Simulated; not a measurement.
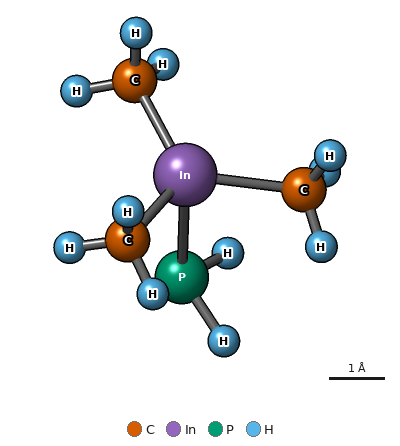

Fig. 1: The structure as given in the input (ball-and-stick view, seen at a tilt). Sticks mark near contacts.

## Run report: C3H11InP, single-point calculation

The run: single-point calculation of C3H11InP, multiplicity 2. Method and program: PBE0/def2-SVP, UKS, dispersion D4, core potentials def2-SVP.

The geometry was optimised with wB97X-V/def2-SVP.

### The input
```yaml
crystal:
  periodic: [false, false, false]
  atoms:
    - {symbol: C, position_ang: [-0.673289, 1.025850, -2.055415]}
    - {symbol: In, position_ang: [0.419142, -0.027729, -0.504342]}
    - {symbol: C, position_ang: [2.224207, 0.805124, 0.365953]}
    - {symbol: C, position_ang: [-0.039131, -2.142142, -0.149445]}
    - {symbol: P, position_ang: [-1.423048, 0.351827, 1.736362]}
    - {symbol: H, position_ang: [-0.167302, 0.901046, -3.028362]}
    - {symbol: H, position_ang: [-0.722997, 2.106808, -1.845413]}
    - {symbol: H, position_ang: [-1.701234, 0.642729, -2.163677]}
    - {symbol: H, position_ang: [2.123221, 1.889866, 0.533820]}
    - {symbol: H, position_ang: [2.474648, 0.324222, 1.325736]}
    - {symbol: H, position_ang: [3.079490, 0.654262, -0.315186]}
    - {symbol: H, position_ang: [0.269301, -2.484612, 0.851687]}
    - {symbol: H, position_ang: [0.534797, -2.727887, -0.890662]}
    - {symbol: H, position_ang: [-1.105398, -2.379375, -0.295950]}
    - {symbol: H, position_ang: [-2.653917, -0.329572, 1.517717]}
    - {symbol: H, position_ang: [-1.050709, -0.449848, 2.852467]}
basis:
  gaussian: {orbitals: def2-SVP}
magnetization: {spin_polarized: true, initial_magnetization: 1}
hamiltonian: {xc: {name: PBE0}, dispersion: d4}
```

Launched with:
```bash
dft run run.yaml --threads 8 --pin off --max-ram 17400MiB --events-out events.jsonl --progress --plain --runs-dir runs
```

### Log
```
Functional definition: PBE0
  name "PBE0"
  parameter a = 0.25
  parameter kappa = 0.804
  parameter beta = 0.06672455060314922
  exchange = (1 - a)*pbe_x(kappa = kappa, mu = beta*pi^2/3) + a*exact_x
  correlation = pbe_c(beta = beta)
1517 factors; integrals over basis functions are off by at most 1.3e-3 eV
mean field evaluation 1: about -17724.4185 eV, gradient 5.2e1 eV
mean field evaluation 2: about -17711.2356 eV, gradient 6.4e1 eV
mean field evaluation 4: about -17738.0891 eV, gradient 3.3e0 eV
mean field evaluation 8: about -17738.3716 eV, gradient 6.2e-1 eV
mean field evaluation 16: about -17738.3754 eV, gradient 7.9e-4 eV
mean field -17738.37542803 eV, -651.8732734774 hartree, gradient 5.8e-5 eV, S^2 0.755745; 0 other end points of the search recorded, 0 dependent functions left out
reference -17738.37546455 eV, -651.8732748195 hartree; 33, 32 occupied and 108, 109 virtual orbitals, 1517 factors
Total energy: -17738.66736542 eV, -651.8840019786 hartree
```

### Summary

| quantity | value |
| --- | --- |
| outcome | converged |
| total energy | −651.884002 hartree |
| SCF energy | −651.873275 hartree |
| dispersion energy | −0.010727 hartree |
| basis functions | 141 |
| ⟨S²⟩ | 0.756 |
| SCF solution under orbital rotations | stable |
| hardware | 8 threads of AMD EPYC (Zen 5), 32 GiB of memory available, shared host |
| wall time | 1.1 s (CPU time 7.2 s) |
| peak memory | 0.59 GiB |
